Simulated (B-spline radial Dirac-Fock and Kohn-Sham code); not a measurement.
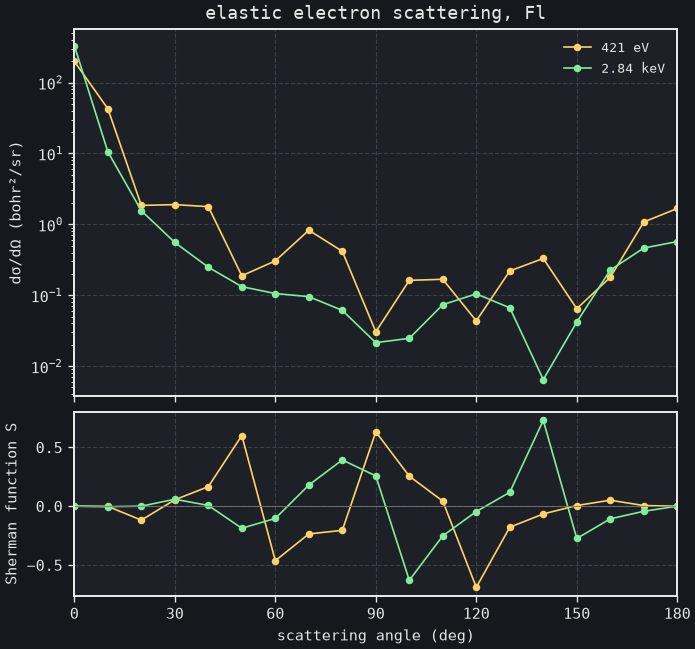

**Figure.** Differential cross section for elastic electron scattering and the Sherman function against angle at 421 eV and 2.84 keV, computed at the marked angles. Species: the flerovium atom. Computed with a B-spline radial code: Dirac partial waves in the static Dirac–Fock field with Furness–McCarthy exchange, no polarisation or absorption.

At 421 eV the cross section is 199 bohr²/sr at 0°, 0.030 at 90° and 1.7 at 180°, with minima near 50°, 90°, 120° and 150°; among the marked angles the Sherman function is largest in size at 120° (−0.69), though it can peak far more sharply between them at a deep minimum; the integral is 18.0 bohr². At 2.84 keV the cross section is 331 bohr²/sr at 0°, 0.021 at 90° and 0.57 at 180°, with minima near 90° and 140°; among the marked angles the Sherman function is largest in size at 140° (0.73), though it can peak far more sharply between them at a deep minimum; the integral is 7.96 bohr².
